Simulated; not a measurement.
Molecular dynamics of CH₈OSn (part 1 of 4)

System: CH₈OSn.
Method: RKS B3LYP/def2-SVP.

It belongs to a series of runs on one base structure; here: dynamics from the highest image of the converged band. Figures and captions count atoms from 1; the log counts them from 0 in places.

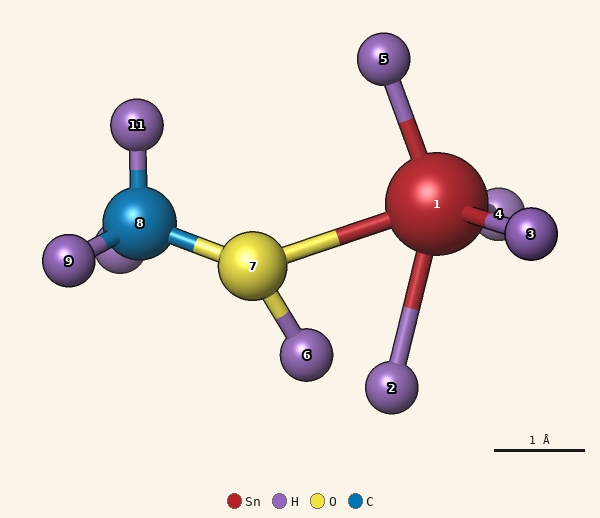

The starting structure (ball-and-stick view, seen at a tilt; atoms are numbered from 1 in the order of the input). Sticks mark near contacts. Bond lengths as drawn: C–H 1.10 to 1.11 Å, C–O 1.42 Å, H–O 1.21 Å, H–Sn 1.72 to 2.12 Å and O–Sn 2.20 Å.

**Key numbers**

```json
{"quantity": "outcome", "value": "finished"}
{"quantity": "mean temperature over the second half", "value": "908 K"}
{"quantity": "trajectory", "value": "132 steps, 66 fs"}
{"quantity": "ensemble", "value": "nve"}
{"quantity": "temperature in the input", "value": "100.0 K"}
{"quantity": "time step", "value": "0.5 fs"}
{"quantity": "potential energy (last step)", "value": "−9043.8316 eV"}
{"quantity": "mean-field energy (last step)", "value": "−9043.8316 eV"}
{"quantity": "largest force (length of the vector) (last step)", "value": "1.103 eV/Å"}
{"quantity": "hardware", "value": "2 threads of Intel Xeon @ 2.50GHz (Skylake/Cascade Lake), 16 GiB of memory available, shared host"}
{"quantity": "wall time", "value": "7.6 min (CPU time 14 min)"}
{"quantity": "peak memory", "value": "0.22 GiB"}
```

So short a trajectory is not equilibrated.

**Input**
```yaml
crystal:
  periodic: [false, false, false]
  atoms:
    - { symbol: Sn, position_ang: [-1.098933, 0.951403, -0.677172] }
    - { symbol: H, position_ang: [-1.371531, -1.137104, -0.958231] }
    - { symbol: H, position_ang: [-1.287183, 1.22716, -2.361178] }
    - { symbol: H, position_ang: [-2.550212, 0.948061, 0.248356] }
    - { symbol: H, position_ang: [-0.080642, 2.19845, -0.027318] }
    - { symbol: H, position_ang: [-0.425224, -1.174572, -0.534358] }
    - { symbol: O, position_ang: [0.499136, -0.482186, -0.187894] }
    - { symbol: C, position_ang: [1.390631, -0.611587, 0.903617] }
    - { symbol: H, position_ang: [2.251917, -1.239425, 0.618447] }
    - { symbol: H, position_ang: [0.899103, -1.062657, 1.78524] }
    - { symbol: H, position_ang: [1.773041, 0.382357, 1.190589] }
basis:
  gaussian: { orbitals: def2-SVP }
hamiltonian:
  xc: b3lyp
md:
  timestep: 0.5
  n_steps: 132
  ensemble: nve
  temperature: 100.0
  initial_velocities: maxwell_boltzmann
  seed: 3191
```

Launch command:
```bash
dft run input.yaml --threads 2 --pin off --max-ram 3072MiB --backend cpu --events-out ev --progress --plain --runs-dir out
```

**Output**
```
Engine: dft, x86_64-unknown-linux-gnu
Functional definition: B3LYP
  parameter a0 = 0.2
  parameter ax = 0.72
  parameter ac = 0.81
  exchange = (1 - a0 - ax)*slater_x + ax*b88_x + a0*exact_x
  correlation = (1 - ac)*vwn_rpa_c + ac*lyp_c
1112 factors; integrals over basis functions are off by at most 4.6e-4 eV
mean field evaluation 1: about -9038.1126 eV, gradient 4.6e1 eV
mean field evaluation 2: about -9022.6268 eV, gradient 9.8e1 eV
mean field evaluation 4: about -9042.6524 eV, gradient 5.0e0 eV
mean field evaluation 8: about -9042.7282 eV, gradient 2.6e-2 eV
mean field -9042.72819367 eV, -332.3141317362 hartree, gradient 1.0e-5 eV, S^2 0.000000; 0 other end points of the search recorded, 0 dependent functions left out
the calculation of the forces begins
reference -9042.72846742 eV, -332.3141417963 hartree; 22, 22 occupied and 72, 72 virtual orbitals, 1112 factors
md step     0: t =     0.00 fs  T =   100.0 K  F+E_penalty+E_count = -9042.72819367 eV  E_kin = 0.116334 eV  conserved = -9042.61185968 eV  (25 SCF iters)
these checks for a lower state are left out or cut short: starts, cluster_reference, orbital_swaps, neighbouring_geometries, increment
1112 factors; integrals over basis functions are off by at most 4.6e-4 eV
mean field evaluation 16: about -9042.6997 eV, gradient 5.8e-1 eV
mean field -9042.72490075 eV, -332.3140107233 hartree, gradient 1.6e-5 eV, S^2 0.000000; 0 other end points of the search recorded, 0 dependent functions left out
the calculation of the forces begins
reference -9042.72517448 eV, -332.3140207830 hartree; 22, 22 occupied and 72, 72 virtual orbitals, 1112 factors
md step     1: t =     0.50 fs  T =    97.2 K  F+E_penalty+E_count = -9042.72490075 eV  E_kin = 0.113100 eV  conserved = -9042.61180079 eV  (30 SCF iters)
[... from here on the SCF iterations and repeated set-up lines of each step are left out, up to the last step ...]
md step     2: t =     1.00 fs  T =    90.0 K  F+E_penalty+E_count = -9042.71628706 eV  E_kin = 0.104649 eV  conserved = -9042.61163847 eV  (24 SCF iters)
md step     3: t =     1.50 fs  T =    80.4 K  F+E_penalty+E_count = -9042.70490097 eV  E_kin = 0.093478 eV  conserved = -9042.61142338 eV  (23 SCF iters)
md step     4: t =     2.00 fs  T =    71.2 K  F+E_penalty+E_count = -9042.69410400 eV  E_kin = 0.082876 eV  conserved = -9042.61122830 eV  (23 SCF iters)
md step     5: t =     2.50 fs  T =    65.2 K  F+E_penalty+E_count = -9042.68693884 eV  E_kin = 0.075818 eV  conserved = -9042.61112104 eV  (23 SCF iters)
md step     6: t =     3.00 fs  T =    63.6 K  F+E_penalty+E_count = -9042.68508226 eV  E_kin = 0.073947 eV  conserved = -9042.61113546 eV  (23 SCF iters)
md step     7: t =     3.50 fs  T =    66.2 K  F+E_penalty+E_count = -9042.68832261 eV  E_kin = 0.077066 eV  conserved = -9042.61125647 eV  (23 SCF iters)
md step     8: t =     4.00 fs  T =    71.6 K  F+E_penalty+E_count = -9042.69478260 eV  E_kin = 0.083353 eV  conserved = -9042.61143004 eV  (23 SCF iters)
md step     9: t =     4.50 fs  T =    77.5 K  F+E_penalty+E_count = -9042.70174619 eV  E_kin = 0.090157 eV  conserved = -9042.61158926 eV  (24 SCF iters)
md step    10: t =     5.00 fs  T =    81.7 K  F+E_penalty+E_count = -9042.70669864 eV  E_kin = 0.095018 eV  conserved = -9042.61168038 eV  (24 SCF iters)
md step    11: t =     5.50 fs  T =    83.0 K  F+E_penalty+E_count = -9042.70818082 eV  E_kin = 0.096504 eV  conserved = -9042.61167635 eV  (30 SCF iters)
md step    12: t =     6.00 fs  T =    81.4 K  F+E_penalty+E_count = -9042.70623097 eV  E_kin = 0.094652 eV  conserved = -9042.61157919 eV  (30 SCF iters)
md step    13: t =     6.50 fs  T =    78.2 K  F+E_penalty+E_count = -9042.70236484 eV  E_kin = 0.090949 eV  conserved = -9042.61141600 eV  (30 SCF iters)
md step    14: t =     7.00 fs  T =    75.6 K  F+E_penalty+E_count = -9042.69914778 eV  E_kin = 0.087915 eV  conserved = -9042.61123296 eV  (30 SCF iters)
md step    15: t =     7.50 fs  T =    76.0 K  F+E_penalty+E_count = -9042.69946411 eV  E_kin = 0.088379 eV  conserved = -9042.61108502 eV  (30 SCF iters)
md step    16: t =     8.00 fs  T =    81.3 K  F+E_penalty+E_count = -9042.70565622 eV  E_kin = 0.094636 eV  conserved = -9042.61102008 eV  (29 SCF iters)
md step    17: t =     8.50 fs  T =    92.6 K  F+E_penalty+E_count = -9042.71878275 eV  E_kin = 0.107720 eV  conserved = -9042.61106261 eV  (29 SCF iters)
md step    18: t =     9.00 fs  T =   109.2 K  F+E_penalty+E_count = -9042.73825120 eV  E_kin = 0.127048 eV  conserved = -9042.61120354 eV  (26 SCF iters)
md step    19: t =     9.50 fs  T =   129.4 K  F+E_penalty+E_count = -9042.76196877 eV  E_kin = 0.150564 eV  conserved = -9042.61140513 eV  (29 SCF iters)
md step    20: t =    10.00 fs  T =   150.7 K  F+E_penalty+E_count = -9042.78695054 eV  E_kin = 0.175336 eV  conserved = -9042.61161405 eV  (29 SCF iters)
md step    21: t =    10.50 fs  T =   170.5 K  F+E_penalty+E_count = -9042.81017939 eV  E_kin = 0.198404 eV  conserved = -9042.61177561 eV  (29 SCF iters)
md step    22: t =    11.00 fs  T =   187.1 K  F+E_penalty+E_count = -9042.82948835 eV  E_kin = 0.217646 eV  conserved = -9042.61184284 eV  (29 SCF iters)
md step    23: t =    11.50 fs  T =   199.9 K  F+E_penalty+E_count = -9042.84430539 eV  E_kin = 0.232523 eV  conserved = -9042.61178224 eV  (29 SCF iters)
md step    24: t =    12.00 fs  T =   210.2 K  F+E_penalty+E_count = -9042.85614169 eV  E_kin = 0.244556 eV  conserved = -9042.61158538 eV  (29 SCF iters)
md step    25: t =    12.50 fs  T =   221.2 K  F+E_penalty+E_count = -9042.86862938 eV  E_kin = 0.257339 eV  conserved = -9042.61129034 eV  (29 SCF iters)
md step    26: t =    13.00 fs  T =   237.1 K  F+E_penalty+E_count = -9042.88680321 eV  E_kin = 0.275804 eV  conserved = -9042.61099948 eV  (29 SCF iters)
md step    27: t =    13.50 fs  T =   261.8 K  F+E_penalty+E_count = -9042.91542597 eV  E_kin = 0.304567 eV  conserved = -9042.61085896 eV  (29 SCF iters)
md step    28: t =    14.00 fs  T =   297.2 K  F+E_penalty+E_count = -9042.95674296 eV  E_kin = 0.345763 eV  conserved = -9042.61097977 eV  (29 SCF iters)
md step    29: t =    14.50 fs  T =   341.7 K  F+E_penalty+E_count = -9043.00886209 eV  E_kin = 0.397516 eV  conserved = -9042.61134575 eV  (29 SCF iters)
md step    30: t =    15.00 fs  T =   390.5 K  F+E_penalty+E_count = -9043.06606078 eV  E_kin = 0.454258 eV  conserved = -9042.61180317 eV  (29 SCF iters)
md step    31: t =    15.50 fs  T =   437.5 K  F+E_penalty+E_count = -9043.12113777 eV  E_kin = 0.508982 eV  conserved = -9042.61215542 eV  (29 SCF iters)
md step    32: t =    16.00 fs  T =   478.1 K  F+E_penalty+E_count = -9043.16843220 eV  E_kin = 0.556156 eV  conserved = -9042.61227594 eV  (29 SCF iters)
md step    33: t =    16.50 fs  T =   510.3 K  F+E_penalty+E_count = -9043.20583207 eV  E_kin = 0.593679 eV  conserved = -9042.61215294 eV  (29 SCF iters)
md step    34: t =    17.00 fs  T =   535.7 K  F+E_penalty+E_count = -9043.23504679 eV  E_kin = 0.623184 eV  conserved = -9042.61186257 eV  (29 SCF iters)
md step    35: t =    17.50 fs  T =   557.8 K  F+E_penalty+E_count = -9043.26047108 eV  E_kin = 0.648949 eV  conserved = -9042.61152248 eV  (29 SCF iters)
md step    36: t =    18.00 fs  T =   581.2 K  F+E_penalty+E_count = -9043.28734523 eV  E_kin = 0.676091 eV  conserved = -9042.61125463 eV  (25 SCF iters)
md step    37: t =    18.50 fs  T =   609.2 K  F+E_penalty+E_count = -9043.31981551 eV  E_kin = 0.708655 eV  conserved = -9042.61116017 eV  (29 SCF iters)
md step    38: t =    19.00 fs  T =   643.0 K  F+E_penalty+E_count = -9043.35934622 eV  E_kin = 0.748055 eV  conserved = -9042.61129138 eV  (29 SCF iters)
md step    39: t =    19.50 fs  T =   681.1 K  F+E_penalty+E_count = -9043.40394853 eV  E_kin = 0.792331 eV  conserved = -9042.61161754 eV  (29 SCF iters)
md step    40: t =    20.00 fs  T =   719.3 K  F+E_penalty+E_count = -9043.44874049 eV  E_kin = 0.836739 eV  conserved = -9042.61200189 eV  (29 SCF iters)
md step    41: t =    20.50 fs  T =   752.9 K  F+E_penalty+E_count = -9043.48811636 eV  E_kin = 0.875884 eV  conserved = -9042.61223259 eV  (29 SCF iters)
md step    42: t =    21.00 fs  T =   779.5 K  F+E_penalty+E_count = -9043.51892913 eV  E_kin = 0.906780 eV  conserved = -9042.61214904 eV  (29 SCF iters)
md step    43: t =    21.50 fs  T =   800.2 K  F+E_penalty+E_count = -9043.54272500 eV  E_kin = 0.930909 eV  conserved = -9042.61181575 eV  (29 SCF iters)
md step    44: t =    22.00 fs  T =   819.3 K  F+E_penalty+E_count = -9043.56460490 eV  E_kin = 0.953070 eV  conserved = -9042.61153442 eV  (29 SCF iters)
md step    45: t =    22.50 fs  T =   840.0 K  F+E_penalty+E_count = -9043.58875042 eV  E_kin = 0.977184 eV  conserved = -9042.61156620 eV  (29 SCF iters)
md step    46: t =    23.00 fs  T =   862.0 K  F+E_penalty+E_count = -9043.61468817 eV  E_kin = 1.002851 eV  conserved = -9042.61183676 eV  (29 SCF iters)
md step    47: t =    23.50 fs  T =   882.2 K  F+E_penalty+E_count = -9043.63834598 eV  E_kin = 1.026307 eV  conserved = -9042.61203893 eV  (29 SCF iters)
md step    48: t =    24.00 fs  T =   897.9 K  F+E_penalty+E_count = -9043.65650034 eV  E_kin = 1.044522 eV  conserved = -9042.61197840 eV  (29 SCF iters)
md step    49: t =    24.50 fs  T =   909.5 K  F+E_penalty+E_count = -9043.66977764 eV  E_kin = 1.058065 eV  conserved = -9042.61171239 eV  (30 SCF iters)
md step    50: t =    25.00 fs  T =   920.3 K  F+E_penalty+E_count = -9043.68199575 eV  E_kin = 1.070568 eV  conserved = -9042.61142787 eV  (30 SCF iters)
md step    51: t =    25.50 fs  T =   933.6 K  F+E_penalty+E_count = -9043.69741292 eV  E_kin = 1.086130 eV  conserved = -9042.61128323 eV  (30 SCF iters)
md step    52: t =    26.00 fs  T =   951.5 K  F+E_penalty+E_count = -9043.71823190 eV  E_kin = 1.106887 eV  conserved = -9042.61134528 eV  (29 SCF iters)
md step    53: t =    26.50 fs  T =   972.9 K  F+E_penalty+E_count = -9043.74345039 eV  E_kin = 1.131851 eV  conserved = -9042.61159923 eV  (29 SCF iters)
md step    54: t =    27.00 fs  T =   994.6 K  F+E_penalty+E_count = -9043.76905348 eV  E_kin = 1.157087 eV  conserved = -9042.61196653 eV  (26 SCF iters)
md step    55: t =    27.50 fs  T =  1011.8 K  F+E_penalty+E_count = -9043.78931514 eV  E_kin = 1.177009 eV  conserved = -9042.61230569 eV  (29 SCF iters)
md step    56: t =    28.00 fs  T =  1020.1 K  F+E_penalty+E_count = -9043.79912613 eV  E_kin = 1.186703 eV  conserved = -9042.61242348 eV  (29 SCF iters)
md step    57: t =    28.50 fs  T =  1018.5 K  F+E_penalty+E_count = -9043.79701871 eV  E_kin = 1.184860 eV  conserved = -9042.61215871 eV  (30 SCF iters)
md step    58: t =    29.00 fs  T =  1010.8 K  F+E_penalty+E_count = -9043.78745526 eV  E_kin = 1.175895 eV  conserved = -9042.61155998 eV  (30 SCF iters)
md step    59: t =    29.50 fs  T =  1004.7 K  F+E_penalty+E_count = -9043.77980520 eV  E_kin = 1.168823 eV  conserved = -9042.61098232 eV  (30 SCF iters)
md step    60: t =    30.00 fs  T =  1007.4 K  F+E_penalty+E_count = -9043.78285533 eV  E_kin = 1.171990 eV  conserved = -9042.61086571 eV  (30 SCF iters)
md step    61: t =    30.50 fs  T =  1020.4 K  F+E_penalty+E_count = -9043.79837043 eV  E_kin = 1.187075 eV  conserved = -9042.61129550 eV  (30 SCF iters)
md step    62: t =    31.00 fs  T =  1038.3 K  F+E_penalty+E_count = -9043.81986066 eV  E_kin = 1.207946 eV  conserved = -9042.61191509 eV  (29 SCF iters)
md step    63: t =    31.50 fs  T =  1053.4 K  F+E_penalty+E_count = -9043.83775630 eV  E_kin = 1.225443 eV  conserved = -9042.61231361 eV  (29 SCF iters)
md step    64: t =    32.00 fs  T =  1060.1 K  F+E_penalty+E_count = -9043.84562769 eV  E_kin = 1.233283 eV  conserved = -9042.61234509 eV  (30 SCF iters)
md step    65: t =    32.50 fs  T =  1057.8 K  F+E_penalty+E_count = -9043.84263921 eV  E_kin = 1.230525 eV  conserved = -9042.61211407 eV  (30 SCF iters)
md step    66: t =    33.00 fs  T =  1049.0 K  F+E_penalty+E_count = -9043.83219536 eV  E_kin = 1.220397 eV  conserved = -9042.61179811 eV  (31 SCF iters)
md step    67: t =    33.50 fs  T =  1038.1 K  F+E_penalty+E_count = -9043.81921664 eV  E_kin = 1.207676 eV  conserved = -9042.61154086 eV  (31 SCF iters)
md step    68: t =    34.00 fs  T =  1028.4 K  F+E_penalty+E_count = -9043.80778397 eV  E_kin = 1.196354 eV  conserved = -9042.61143017 eV  (30 SCF iters)
md step    69: t =    34.50 fs  T =  1021.3 K  F+E_penalty+E_count = -9043.79967172 eV  E_kin = 1.188173 eV  conserved = -9042.61149861 eV  (30 SCF iters)
md step    70: t =    35.00 fs  T =  1016.2 K  F+E_penalty+E_count = -9043.79386132 eV  E_kin = 1.182157 eV  conserved = -9042.61170481 eV  (29 SCF iters)
md step    71: t =    35.50 fs  T =  1010.3 K  F+E_penalty+E_count = -9043.78729367 eV  E_kin = 1.175380 eV  conserved = -9042.61191411 eV  (31 SCF iters)
md step    72: t =    36.00 fs  T =  1001.5 K  F+E_penalty+E_count = -9043.77703796 eV  E_kin = 1.165099 eV  conserved = -9042.61193884 eV  (25 SCF iters)
md step    73: t =    36.50 fs  T =   989.7 K  F+E_penalty+E_count = -9043.76306647 eV  E_kin = 1.151370 eV  conserved = -9042.61169686 eV  (31 SCF iters)
md step    74: t =    37.00 fs  T =   978.1 K  F+E_penalty+E_count = -9043.74923859 eV  E_kin = 1.137859 eV  conserved = -9042.61137917 eV  (31 SCF iters)
md step    75: t =    37.50 fs  T =   970.4 K  F+E_penalty+E_count = -9043.74027966 eV  E_kin = 1.128934 eV  conserved = -9042.61134530 eV  (30 SCF iters)
md step    76: t =    38.00 fs  T =   966.9 K  F+E_penalty+E_count = -9043.73656508 eV  E_kin = 1.124847 eV  conserved = -9042.61171843 eV  (30 SCF iters)
md step    77: t =    38.50 fs  T =   962.9 K  F+E_penalty+E_count = -9043.73243107 eV  E_kin = 1.120234 eV  conserved = -9042.61219717 eV  (31 SCF iters)
md step    78: t =    39.00 fs  T =   952.6 K  F+E_penalty+E_count = -9043.72055386 eV  E_kin = 1.108175 eV  conserved = -9042.61237922 eV  (31 SCF iters)
md step    79: t =    39.50 fs  T =   933.3 K  F+E_penalty+E_count = -9043.69792512 eV  E_kin = 1.085788 eV  conserved = -9042.61213717 eV  (31 SCF iters)
md step    80: t =    40.00 fs  T =   908.0 K  F+E_penalty+E_count = -9043.66798153 eV  E_kin = 1.056343 eV  conserved = -9042.61163816 eV  (31 SCF iters)
md step    81: t =    40.50 fs  T =   882.9 K  F+E_penalty+E_count = -9043.63825992 eV  E_kin = 1.027108 eV  conserved = -9042.61115168 eV  (31 SCF iters)
md step    82: t =    41.00 fs  T =   864.2 K  F+E_penalty+E_count = -9043.61627679 eV  E_kin = 1.005386 eV  conserved = -9042.61089080 eV  (24 SCF iters)
md step    83: t =    41.50 fs  T =   855.4 K  F+E_penalty+E_count = -9043.60611082 eV  E_kin = 0.995155 eV  conserved = -9042.61095546 eV  (23 SCF iters)
md step    84: t =    42.00 fs  T =   855.7 K  F+E_penalty+E_count = -9043.60675171 eV  E_kin = 0.995426 eV  conserved = -9042.61132556 eV  (23 SCF iters)
md step    85: t =    42.50 fs  T =   860.1 K  F+E_penalty+E_count = -9043.61242083 eV  E_kin = 1.000555 eV  conserved = -9042.61186561 eV  (31 SCF iters)
md step    86: t =    43.00 fs  T =   861.7 K  F+E_penalty+E_count = -9043.61478752 eV  E_kin = 1.002448 eV  conserved = -9042.61233975 eV  (31 SCF iters)
md step    87: t =    43.50 fs  T =   854.6 K  F+E_penalty+E_count = -9043.60672551 eV  E_kin = 0.994244 eV  conserved = -9042.61248113 eV  (31 SCF iters)
md step    88: t =    44.00 fs  T =   837.4 K  F+E_penalty+E_count = -9043.58637886 eV  E_kin = 0.974223 eV  conserved = -9042.61215565 eV  (31 SCF iters)
md step    89: t =    44.50 fs  T =   814.4 K  F+E_penalty+E_count = -9043.55897722 eV  E_kin = 0.947431 eV  conserved = -9042.61154614 eV  (26 SCF iters)
md step    90: t =    45.00 fs  T =   793.2 K  F+E_penalty+E_count = -9043.53386133 eV  E_kin = 0.922763 eV  conserved = -9042.61109877 eV  (29 SCF iters)
md step    91: t =    45.50 fs  T =   779.4 K  F+E_penalty+E_count = -9043.51785136 eV  E_kin = 0.906733 eV  conserved = -9042.61111792 eV  (23 SCF iters)
md step    92: t =    46.00 fs  T =   773.1 K  F+E_penalty+E_count = -9043.51080030 eV  E_kin = 0.899340 eV  conserved = -9042.61146065 eV  (23 SCF iters)
md step    93: t =    46.50 fs  T =   770.0 K  F+E_penalty+E_count = -9043.50757109 eV  E_kin = 0.895819 eV  conserved = -9042.61175227 eV  (22 SCF iters)
md step    94: t =    47.00 fs  T =   766.5 K  F+E_penalty+E_count = -9043.50351033 eV  E_kin = 0.891726 eV  conserved = -9042.61178458 eV  (22 SCF iters)
md step    95: t =    47.50 fs  T =   761.7 K  F+E_penalty+E_count = -9043.49775000 eV  E_kin = 0.886135 eV  conserved = -9042.61161537 eV  (23 SCF iters)
md step    96: t =    48.00 fs  T =   757.5 K  F+E_penalty+E_count = -9043.49261948 eV  E_kin = 0.881212 eV  conserved = -9042.61140765 eV  (23 SCF iters)
md step    97: t =    48.50 fs  T =   756.4 K  F+E_penalty+E_count = -9043.49121129 eV  E_kin = 0.879916 eV  conserved = -9042.61129563 eV  (23 SCF iters)
md step    98: t =    49.00 fs  T =   759.8 K  F+E_penalty+E_count = -9043.49522901 eV  E_kin = 0.883888 eV  conserved = -9042.61134073 eV  (23 SCF iters)
md step    99: t =    49.50 fs  T =   767.1 K  F+E_penalty+E_count = -9043.50393884 eV  E_kin = 0.892402 eV  conserved = -9042.61153720 eV  (24 SCF iters)
md step   100: t =    50.00 fs  T =   775.7 K  F+E_penalty+E_count = -9043.51425979 eV  E_kin = 0.902447 eV  conserved = -9042.61181292 eV  (28 SCF iters)
md step   101: t =    50.50 fs  T =   782.2 K  F+E_penalty+E_count = -9043.52198069 eV  E_kin = 0.909956 eV  conserved = -9042.61202463 eV  (28 SCF iters)
md step   102: t =    51.00 fs  T =   784.0 K  F+E_penalty+E_count = -9043.52407984 eV  E_kin = 0.912090 eV  conserved = -9042.61199013 eV  (28 SCF iters)
md step   103: t =    51.50 fs  T =   782.1 K  F+E_penalty+E_count = -9043.52148708 eV  E_kin = 0.909874 eV  conserved = -9042.61161261 eV  (28 SCF iters)
md step   104: t =    52.00 fs  T =   781.6 K  F+E_penalty+E_count = -9043.52030941 eV  E_kin = 0.909251 eV  conserved = -9042.61105821 eV  (23 SCF iters)
md step   105: t =    52.50 fs  T =   789.4 K  F+E_penalty+E_count = -9043.52905818 eV  E_kin = 0.918309 eV  conserved = -9042.61074951 eV  (23 SCF iters)
md step   106: t =    53.00 fs  T =   809.2 K  F+E_penalty+E_count = -9043.55232222 eV  E_kin = 0.941319 eV  conserved = -9042.61100355 eV  (23 SCF iters)
md step   107: t =    53.50 fs  T =   837.7 K  F+E_penalty+E_count = -9043.58620768 eV  E_kin = 0.974539 eV  conserved = -9042.61166828 eV  (29 SCF iters)
md step   108: t =    54.00 fs  T =   866.7 K  F+E_penalty+E_count = -9043.62056349 eV  E_kin = 1.008290 eV  conserved = -9042.61227325 eV  (28 SCF iters)
md step   109: t =    54.50 fs  T =   888.3 K  F+E_penalty+E_count = -9043.64591207 eV  E_kin = 1.033430 eV  conserved = -9042.61248194 eV  (28 SCF iters)
md step   110: t =    55.00 fs  T =   899.5 K  F+E_penalty+E_count = -9043.65868572 eV  E_kin = 1.046403 eV  conserved = -9042.61228240 eV  (26 SCF iters)
md step   111: t =    55.50 fs  T =   902.4 K  F+E_penalty+E_count = -9043.66169882 eV  E_kin = 1.049837 eV  conserved = -9042.61186182 eV  (28 SCF iters)
md step   112: t =    56.00 fs  T =   902.5 K  F+E_penalty+E_count = -9043.66140387 eV  E_kin = 1.049969 eV  conserved = -9042.61143445 eV  (28 SCF iters)
md step   113: t =    56.50 fs  T =   905.4 K  F+E_penalty+E_count = -9043.66449320 eV  E_kin = 1.053328 eV  conserved = -9042.61116479 eV  (28 SCF iters)
```
